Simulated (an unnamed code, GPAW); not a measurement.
# Work function of Ti2NOS MXene under honeycomb AsN, AA at several levels, part 2 of 3

Aim: the work function of both faces of Ti2NOS MXene under honeycomb AsN, AA, and its spread over functionals and bases.

GPAW 26.7.0 and the unnamed code; unnamed-code plane waves; layer without images along its normal, relaxation of atoms and in-plane cell, with D3(BJ) dispersion (the session's first sound run).

So far. Step 2 (Relaxation): The relaxation lowered the energy of the cell by 0.553 eV.

## (3) Plane waves, PBE

With the geometry fixed, the planar mean of the potential gives the vacuum level on each side.

This step: GPAW, PAW setups; slab in vacuum (GPAW 26.7.0).

The cell differs from the one that the last finished run ended in (c 42.491 → 26.955 Å).

Contents of run.py:

```python
import json
import numpy as np
from ase import Atoms
from gpaw import GPAW, PW

slab = Atoms(
    ['S', 'Ti', 'N', 'Ti', 'O', 'N', 'As'],
    positions=[
        [0.00000, 1.74462, 9.00000],
        [1.51089, 0.87231, 10.59407],
        [0.00000, -0.00000, 11.79777],
        [0.00000, 1.74462, 13.04109],
        [1.51089, 0.87231, 13.96645],
        [1.51089, 0.87231, 17.02190],
        [0.00000, 1.74462, 17.95493]],
    cell=[[3.02177, 0.0, -0.0], [-1.51089, 2.61693, 0.0], [-0.0, 0.0, 26.9549]],
    pbc=[True, True, False])

slab.calc = GPAW(mode=PW(500), xc='PBE', kpts={'size': (12, 12, 1), 'gamma': True},
                 occupations={'name': 'fermi-dirac', 'width': 0.05}, nbands='140%',
                 convergence={'density': 1e-05}, maxiter=200,
                 poissonsolver={'dipolelayer': 'xy'},
                 symmetry={'tolerance': 1e-3}, txt='slab.txt')
result = {}
energy = slab.get_potential_energy()
fermi = slab.calc.get_fermi_level()
v = slab.calc.get_electrostatic_potential().mean((0, 1)) - fermi
n = slab.calc.get_pseudo_density().mean((0, 1))
L = slab.cell[2, 2]
z = np.arange(len(v)) * L / len(v)
low, high = slab.positions[:, 2].min(), slab.positions[:, 2].max()
below, above = np.interp([low - 6.8, high + 6.8], z, v)
slopes = [np.interp(x, z, np.gradient(v, z)) for x in (low - 6.8, high + 6.8)]
eps = np.array([[slab.calc.get_eigenvalues(k, s) for k in range(len(slab.calc.get_ibz_k_points()))]
                for s in range(slab.calc.get_number_of_spins())]) - fermi
top, bottom = eps[eps < 0].max(), eps[eps > 0].min()
dipole = slab.get_dipole_moment()[2]
print(f'energy {energy:.4f} eV, Fermi level {fermi:.4f} eV, dipole {dipole:.5f} e A')
print(f'potential 6.8 A off the faces, from the Fermi level: lower {below:.4f} eV, upper {above:.4f} eV')
print(f'slope of the potential there: lower {slopes[0]:.5f}, upper {slopes[1]:.5f} eV/A')
print(f'nearest levels on the mesh: {top:.4f} and {bottom:.4f} eV')
print('magnetic moment', round(slab.get_magnetic_moment(), 3))
result.update(energy=energy, fermi=fermi, dipole=dipole, below=below, above=above, slopes=slopes, edges=[top, bottom],
              z=z.tolist(), v=v.tolist(), n=n.tolist(), positions=slab.positions.tolist(),
              forces=slab.get_forces(apply_constraint=False).tolist(), moments=slab.get_magnetic_moments().tolist())
json.dump(result, open('result.json', 'w'))
```

On the command line:

```
$ OMP_NUM_THREADS=1 OPENBLAS_NUM_THREADS=2 python run.py
```

The program printed:

```text
energy -50.4672 eV, Fermi level 0.7081 eV, dipole 0.06656 e A
potential 6.8 A off the faces, from the Fermi level: lower 5.5683 eV, upper 4.0418 eV
slope of the potential there: lower -0.00054, upper 0.00060 eV/A
nearest levels on the mesh: -0.0360 and 0.0164 eV
magnetic moment 0.0
```

This run has no spin polarisation, although Ti can carry a moment.

Numbers from this step:

| Item | Value |
| --- | --- |
| dipole along the normal | 0.06656 e·Å |
| levels nearest the Fermi level on the mesh | -0.03600, 0.01642 eV from the Fermi level |
| upper work function | 4.042 eV |
| lower work function | 5.568 eV |

The electrostatic potential energy of an electron (without an applied field's), less the Fermi level, planar mean oscillates, so the rows of the table below give means over windows of 2 Å about each position, cut where the curve ends. Its maxima inside the range that stand out by 2 % of the span (Å: eV): 0.6: 5.57, 9.7: -5.04, 11.4: -7.38, 12.2: -7.14, 13.7: -11.9, 15.4: 5.37, 17.3: -13.9. Its minima: 9.0: -20.8, 10.6: -19.1, 11.8: -13.8, 13.1: -19.6, 13.9: -13.3, 17.1: -15.4, 17.9: -23.3.

The electrostatic potential energy of an electron (without an applied field's), less the Fermi level, planar mean by z; means over each step:

| z (Å) | electrostatic potential energy of an electron (without an applied field's), less the Fermi level, planar mean (eV) |
| --- | --- |
| 0 | 5.42 |
| 2 | 5.57 |
| 4 | 5.57 |
| 6 | 5.55 |
| 8 | -1.09 |
| 10 | -12.7 |
| 12 | -11.0 |
| 14 | -7.69 |
| 16 | 1.74 |
| 18 | -13.7 |
| 20 | 3.41 |
| 22 | 4.04 |
| 24 | 4.04 |
| 26 | 4.09 |

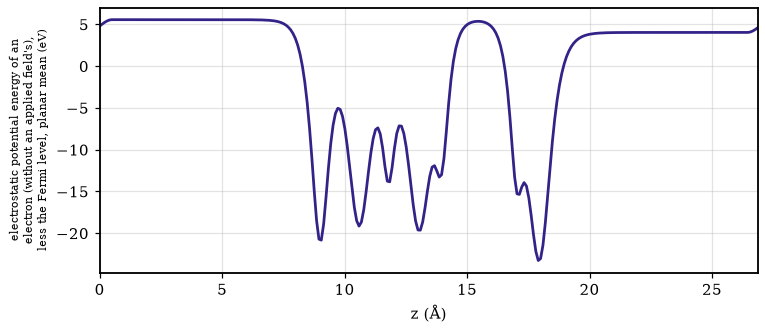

Electrostatic potential energy of an electron (without an applied field's), less the Fermi level, planar mean against z.

The pseudo valence density, planar mean oscillates, so the rows of the table below give means over windows of 2.5 Å about each position, cut where the curve ends. Its maxima inside the range that stand out by 2 % of the span (Å: e/Å³): 9.4: 0.527, 10.6: 1.55, 11.7: 0.736, 13.1: 1.57, 13.9: 0.994, 17.1: 0.754, 18.5: 0.346. Its minima: 9.8: 0.460, 11.4: 0.618, 12.3: 0.573, 13.7: 0.950, 15.4: 0.0178, 18.1: 0.237.

Pseudo valence density, planar mean against z; means over each step:

| z (Å) | pseudo valence density, planar mean (e/Å³) |
| --- | --- |
| 5.0 | 6.6e-5 |
| 7.5 | 0.111 |
| 10.0 | 0.776 |
| 12.5 | 0.922 |
| 15.0 | 0.283 |
| 17.5 | 0.448 |
| 20.0 | 0.0402 |
| 22.5 | 4.8e-5 |

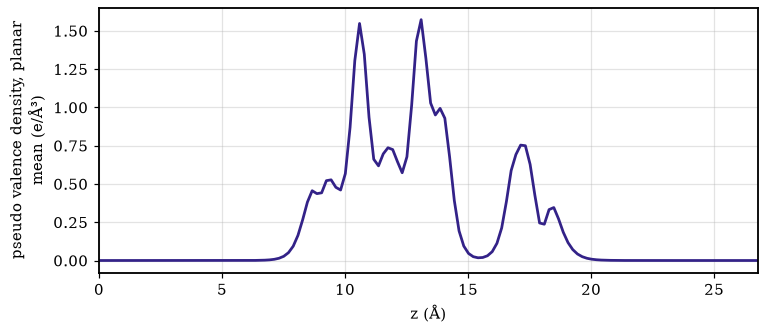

Pseudo valence density, planar mean against z.

Force by atom:

| atom | x (eV/Å) | y (eV/Å) | z (eV/Å) | size |
| --- | --- | --- | --- | --- |
| S1 | 0.000 | 0.000 | -0.214 | 0.214 |
| Ti2 | 0.000 | 0.000 | -0.099 | 0.099 |
| N3 | 0.000 | 0.000 | -0.065 | 0.065 |
| Ti4 | 0.000 | 0.000 | 0.000 | 0.000 |
| O5 | 0.000 | 0.000 | 0.207 | 0.207 |
| N6 | 0.000 | 0.000 | -0.234 | 0.234 |
| As7 | 0.000 | 0.000 | 0.351 | 0.351 |

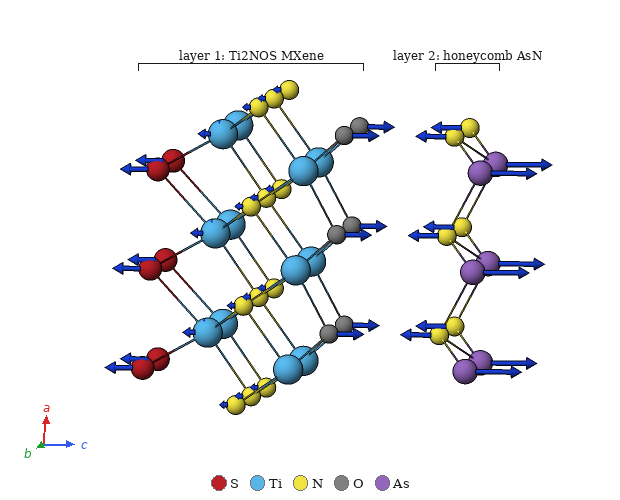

Force as arrows, the longest 0.351 eV/Å. 3×2×1 cells are drawn. Some periodic images of atoms are drawn too.

The potential is flat to 6.0e-4 eV/Å where it is read, so the vacuum is wide enough. The geometry is the other program's minimum (found with a dispersion term); here the largest force on a free atom is 0.35 eV/Å.

## (4) Self-consistent run: xc = "vdW-DF2"

The same geometry under vdW-DF2, to see how far the functional moves the levels against the vacuum (the van der Waals functionals take revPBE setups).

run.py, as its differences from that of step 3:

```diff
@@ -18,3 +18,3 @@
 
-slab.calc = GPAW(mode=PW(500), xc='PBE', kpts={'size': (12, 12, 1), 'gamma': True},
+slab.calc = GPAW(mode=PW(500), xc='vdW-DF2', kpts={'size': (12, 12, 1), 'gamma': True},
                  occupations={'name': 'fermi-dirac', 'width': 0.05}, nbands='140%',
```

The program printed:

```text
energy -250.8172 eV, Fermi level 0.5070 eV, dipole 0.07594 e A
potential 6.8 A off the faces, from the Fermi level: lower 5.9584 eV, upper 4.2173 eV
slope of the potential there: lower -0.00055, upper 0.00064 eV/A
nearest levels on the mesh: -0.0316 and 0.1030 eV
magnetic moment 0.0
```

This step gave:

* dipole along the normal: 0.07594 e·Å
* levels nearest the Fermi level on the mesh: -0.03157, 0.1030 eV from the Fermi level
* upper work function: 4.217 eV
* lower work function: 5.958 eV

The electrostatic potential energy of an electron (without an applied field's), less the Fermi level, planar mean oscillates, so the rows of the table below give means over windows of 2 Å about each position, cut where the curve ends. Its maxima inside the range that stand out by 2 % of the span (Å: eV): 0.6: 5.96, 9.7: -5.10, 11.4: -7.40, 12.2: -7.17, 13.7: -11.7, 15.4: 5.84, 17.3: -13.8. Its minima: 9.0: -20.7, 10.6: -19.2, 11.8: -13.8, 13.1: -19.7, 13.9: -13.0, 17.1: -15.2, 17.9: -23.3.

Electrostatic potential energy of an electron (without an applied field's), less the Fermi level, planar mean against z; means over each step:

| z (Å) | electrostatic potential energy of an electron (without an applied field's), less the Fermi level, planar mean (eV) |
| --- | --- |
| 0 | 5.79 |
| 2 | 5.96 |
| 4 | 5.96 |
| 6 | 5.93 |
| 8 | -0.866 |
| 10 | -12.8 |
| 12 | -11.0 |
| 14 | -7.45 |
| 16 | 2.12 |
| 18 | -13.7 |
| 20 | 3.50 |
| 22 | 4.21 |
| 24 | 4.22 |
| 26 | 4.27 |

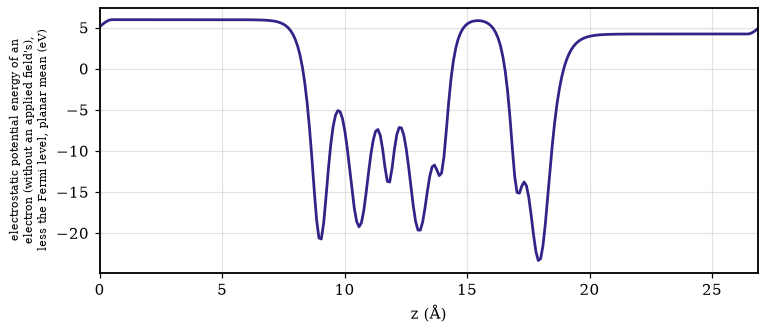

Electrostatic potential energy of an electron (without an applied field's), less the Fermi level, planar mean against z.

The pseudo valence density, planar mean oscillates, so the rows of the table below give means over windows of 2 Å about each position, cut where the curve ends. Its maxima inside the range that stand out by 2 % of the span (Å: e/Å³): 9.4: 0.529, 10.6: 1.55, 11.7: 0.742, 13.1: 1.57, 13.9: 0.998, 17.1: 0.757, 18.5: 0.344. Its minima: 9.8: 0.457, 11.4: 0.617, 12.3: 0.570, 13.7: 0.951, 15.4: 0.0192, 18.1: 0.233.

The pseudo valence density, planar mean by z; means over each step:

| z (Å) | pseudo valence density, planar mean (e/Å³) |
| --- | --- |
| 4 | 4.1e-6 |
| 6 | 0.00105 |
| 8 | 0.193 |
| 10 | 0.821 |
| 12 | 0.790 |
| 14 | 0.780 |
| 16 | 0.197 |
| 18 | 0.415 |
| 20 | 0.0274 |
| 22 | 1.6e-4 |
| 24 | 2.3e-6 |

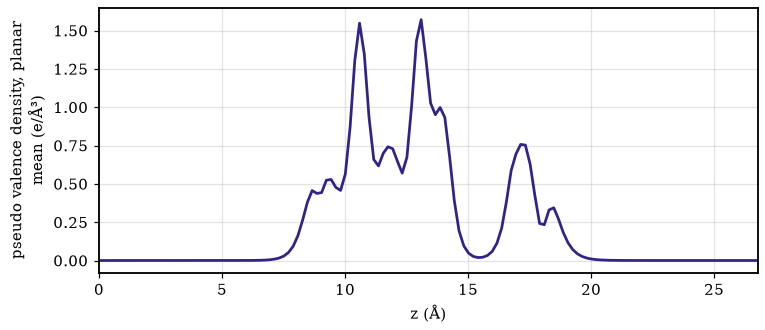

Pseudo valence density, planar mean, plotted against z.

Force by atom:

| atom | x (eV/Å) | y (eV/Å) | z (eV/Å) | size |
| --- | --- | --- | --- | --- |
| S1 | 0.000 | 0.000 | -0.752 | 0.752 |
| Ti2 | 0.000 | 0.000 | -0.363 | 0.363 |
| N3 | 0.000 | 0.000 | -0.020 | 0.020 |
| Ti4 | 0.000 | 0.000 | 0.499 | 0.499 |
| O5 | 0.000 | 0.000 | 0.602 | 0.602 |
| N6 | 0.000 | 0.000 | -0.602 | 0.602 |
| As7 | 0.000 | 0.000 | 0.538 | 0.538 |

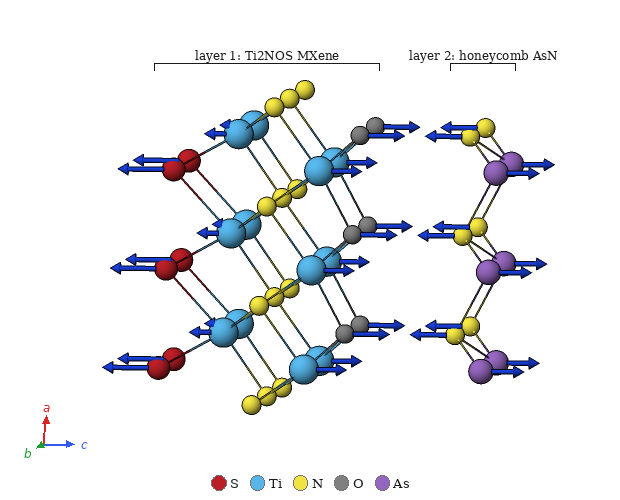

Force as arrows, the longest 0.752 eV/Å. 3×2×1 cells are drawn. Some periodic images of atoms are drawn too.

The upper face's work function is 4.217 eV, against 4.042 eV in the first plane-wave PBE run at this geometry.

## (5) Self-consistent run: xc = "LDA"

The same geometry under LDA, to see how far the functional moves the levels against the vacuum.

run.py, as its differences from that of step 4:

```diff
@@ -18,3 +18,3 @@
 
-slab.calc = GPAW(mode=PW(500), xc='vdW-DF2', kpts={'size': (12, 12, 1), 'gamma': True},
+slab.calc = GPAW(mode=PW(500), xc='LDA', kpts={'size': (12, 12, 1), 'gamma': True},
                  occupations={'name': 'fermi-dirac', 'width': 0.05}, nbands='140%',
```

The program printed:

```text
energy -56.2707 eV, Fermi level 0.3891 eV, dipole 0.06509 e A
potential 6.8 A off the faces, from the Fermi level: lower 5.8338 eV, upper 4.3410 eV
slope of the potential there: lower -0.00054, upper 0.00062 eV/A
nearest levels on the mesh: -0.0410 and 0.0486 eV
magnetic moment 0.0
```

This step gave:

```yaml
dipole_along_the_normal: 0.06509 e·Å
levels_nearest_the_fermi_level_on_the_mesh: -0.04098, 0.04855 eV from the Fermi level
upper_work_function: 4.341 eV
lower_work_function: 5.834 eV
```

The electrostatic potential energy of an electron (without an applied field's), less the Fermi level, planar mean oscillates, so the rows of the table below give means over windows of 2 Å about each position, cut where the curve ends. Its maxima inside the range that stand out by 2 % of the span (Å: eV): 0.6: 5.83, 9.7: -4.75, 11.4: -7.01, 12.2: -6.76, 13.7: -11.5, 15.4: 5.88, 17.3: -13.6. Its minima: 9.0: -20.6, 10.6: -18.8, 11.8: -13.5, 13.1: -19.2, 13.9: -12.9, 17.1: -15.0, 17.9: -22.9.

Table of electrostatic potential energy of an electron (without an applied field's), less the Fermi level, planar mean by z; means over each step:

| z (Å) | electrostatic potential energy of an electron (without an applied field's), less the Fermi level, planar mean (eV) |
| --- | --- |
| 0 | 5.69 |
| 2 | 5.83 |
| 4 | 5.83 |
| 6 | 5.82 |
| 8 | -0.863 |
| 10 | -12.4 |
| 12 | -10.6 |
| 14 | -7.27 |
| 16 | 2.18 |
| 18 | -13.3 |
| 20 | 3.71 |
| 22 | 4.34 |
| 24 | 4.34 |
| 26 | 4.38 |

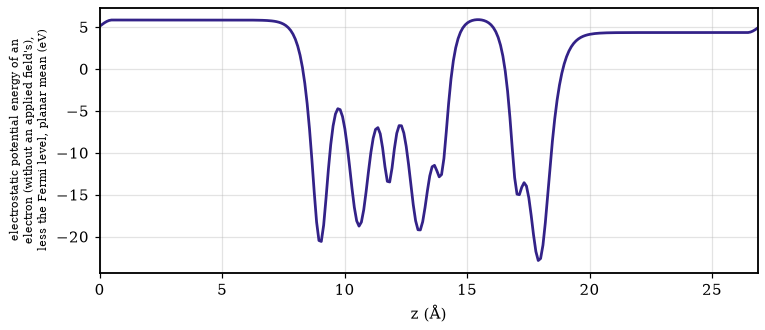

Electrostatic potential energy of an electron (without an applied field's), less the Fermi level, planar mean, plotted against z.

The upper face's work function is 4.341 eV, against 4.042 eV in the first plane-wave PBE run at this geometry.

## (6) Self-consistent run: xc = "revPBE"

The same geometry under revPBE, to see how far the functional moves the levels against the vacuum.

run.py, as its differences from that of step 5:

```diff
@@ -18,3 +18,3 @@
 
-slab.calc = GPAW(mode=PW(500), xc='LDA', kpts={'size': (12, 12, 1), 'gamma': True},
+slab.calc = GPAW(mode=PW(500), xc='revPBE', kpts={'size': (12, 12, 1), 'gamma': True},
                  occupations={'name': 'fermi-dirac', 'width': 0.05}, nbands='140%',
```

The program printed:

```text
energy -48.1049 eV, Fermi level 0.8146 eV, dipole 0.06691 e A
potential 6.8 A off the faces, from the Fermi level: lower 5.4670 eV, upper 3.9325 eV
slope of the potential there: lower -0.00053, upper 0.00060 eV/A
nearest levels on the mesh: -0.0349 and 0.0069 eV
magnetic moment 0.0
```

This step gave:

* dipole along the normal: 0.06691 e·Å
* levels nearest the Fermi level on the mesh: -0.03486, 0.006895 eV from the Fermi level
* upper work function: 3.933 eV
* lower work function: 5.467 eV

The upper face's work function is 3.933 eV, against 4.042 eV in the first plane-wave PBE run at this geometry.

## (7) Real-space grid: mode = "fd"

A real-space grid is a second complete basis, so it checks the plane-wave result.

run.py, as its differences from that of step 6:

```diff
@@ -3,3 +3,3 @@
 from ase import Atoms
-from gpaw import GPAW, PW
+from gpaw import GPAW
 
@@ -18,3 +18,3 @@
 
-slab.calc = GPAW(mode=PW(500), xc='revPBE', kpts={'size': (12, 12, 1), 'gamma': True},
+slab.calc = GPAW(mode='fd', h=0.18, xc='PBE', kpts={'size': (12, 12, 1), 'gamma': True},
                  occupations={'name': 'fermi-dirac', 'width': 0.05}, nbands='140%',
```

The program printed:

```text
energy -52.3239 eV, Fermi level -4.7771 eV, dipole 0.06868 e A
potential 6.8 A off the faces, from the Fermi level: lower 5.5631 eV, upper 3.9912 eV
slope of the potential there: lower -0.00000, upper 0.00000 eV/A
nearest levels on the mesh: -0.0350 and 0.0132 eV
magnetic moment 0.0
```

Numbers from this step:

```
dipole along the normal                    : 0.06868 e·Å
levels nearest the Fermi level on the mesh : -0.03504, 0.01316 eV from the Fermi level
upper work function                        : 3.991 eV
lower work function                        : 5.563 eV
```

The electrostatic potential energy of an electron (without an applied field's), less the Fermi level, planar mean oscillates, so the rows of the table below give means over windows of 2 Å about each position, cut where the curve ends. Its maxima inside the range that stand out by 2 % of the span (Å: eV): 1.8: 5.56, 9.7: -5.00, 11.3: -7.41, 12.3: -7.04, 13.7: -11.9, 15.5: 5.39, 17.3: -14.0. Its minima: 9.0: -21.0, 10.6: -19.1, 11.8: -13.8, 13.0: -19.7, 13.9: -13.2, 17.1: -15.4, 17.9: -23.4.

The electrostatic potential energy of an electron (without an applied field's), less the Fermi level, planar mean by z; means over each step:

| z (Å) | electrostatic potential energy of an electron (without an applied field's), less the Fermi level, planar mean (eV) |
| --- | --- |
| 0 | 5.53 |
| 2 | 5.56 |
| 4 | 5.56 |
| 6 | 5.55 |
| 8 | -1.09 |
| 10 | -12.7 |
| 12 | -11.0 |
| 14 | -7.67 |
| 16 | 1.78 |
| 18 | -13.7 |
| 20 | 3.37 |
| 22 | 3.99 |
| 24 | 3.99 |
| 26 | 3.99 |

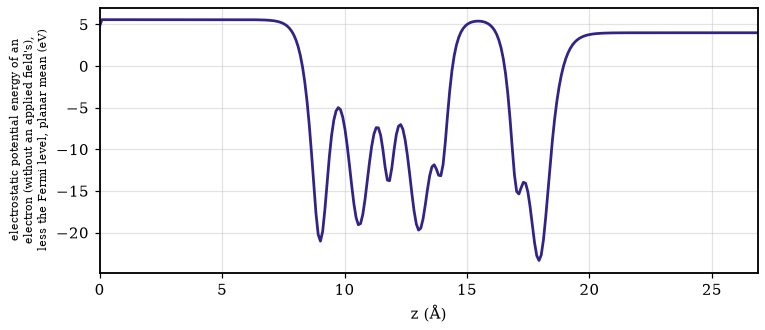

Electrostatic potential energy of an electron (without an applied field's), less the Fermi level, planar mean against z.

The upper face's work function is 3.991 eV, against 4.042 eV in the first plane-wave PBE run at this geometry.

## (8) Atomic orbitals: mode = "lcao"

Atom-centred orbitals end a few angstrom from the surface, which tests how much the density's tail matters.

run.py, as its differences from that of step 7:

```diff
@@ -18,4 +18,4 @@
 
-slab.calc = GPAW(mode='fd', h=0.18, xc='PBE', kpts={'size': (12, 12, 1), 'gamma': True},
-                 occupations={'name': 'fermi-dirac', 'width': 0.05}, nbands='140%',
+slab.calc = GPAW(mode='lcao', basis='dzp', h=0.18, xc='PBE', kpts={'size': (12, 12, 1), 'gamma': True},
+                 occupations={'name': 'fermi-dirac', 'width': 0.05}, nbands='120%',
                  convergence={'density': 1e-05}, maxiter=200,
```

The program printed:

```text
energy -49.9963 eV, Fermi level -4.6124 eV, dipole 0.08412 e A
potential 6.8 A off the faces, from the Fermi level: lower 5.5750 eV, upper 3.6498 eV
slope of the potential there: lower -0.00000, upper -0.00000 eV/A
nearest levels on the mesh: -0.0383 and 0.0252 eV
magnetic moment 0.0
```

This step gave:

```yaml
dipole_along_the_normal: 0.08412 e·Å
levels_nearest_the_fermi_level_on_the_mesh: -0.03835, 0.02522 eV from the Fermi level
upper_work_function: 3.650 eV
lower_work_function: 5.575 eV
```

The electrostatic potential energy of an electron (without an applied field's), less the Fermi level, planar mean oscillates, so the rows of the table below give means over windows of 2.5 Å about each position, cut where the curve ends. Its maxima inside the range that stand out by 2 % of the span (Å: eV): 0.5: 5.58, 9.7: -5.12, 11.3: -7.48, 12.3: -7.11, 13.7: -12.0, 15.5: 5.59, 17.3: -14.3. Its minima: 9.0: -21.1, 10.6: -19.1, 11.8: -13.9, 13.0: -19.8, 13.9: -13.2, 17.1: -15.6, 17.9: -23.7.

The electrostatic potential energy of an electron (without an applied field's), less the Fermi level, planar mean by z; means over each step:

| z (Å) | electrostatic potential energy of an electron (without an applied field's), less the Fermi level, planar mean (eV) |
| --- | --- |
| 0.0 | 5.54 |
| 2.5 | 5.58 |
| 5.0 | 5.57 |
| 7.5 | 2.66 |
| 10.0 | -13.1 |
| 12.5 | -12.5 |
| 15.0 | 1.13 |
| 17.5 | -12.1 |
| 20.0 | 2.81 |
| 22.5 | 3.65 |
| 25.0 | 3.65 |

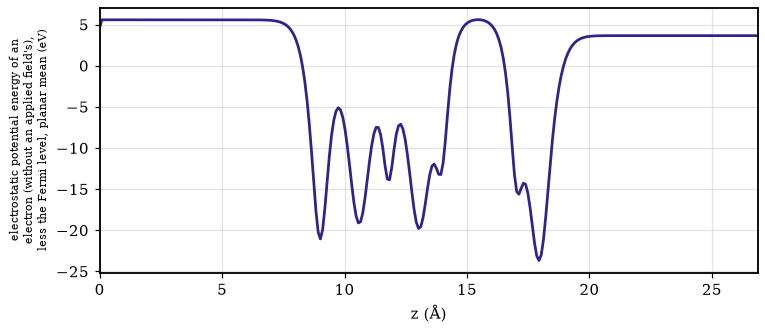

Electrostatic potential energy of an electron (without an applied field's), less the Fermi level, planar mean, plotted against z.

The upper face's work function is 3.650 eV, against 4.042 eV in the first plane-wave PBE run at this geometry.

(Part 2 of 3 ends here.)

[Logs are printed without paths, hosts, clocks, repeated set-up lines and the standing remarks that a program may print on its own settings, such as how far it seeks lower states.]

[Hosts, paths, dates, database ids (printed as entryN), source tags and the programs' standing remarks are cut or masked in the printed files.]
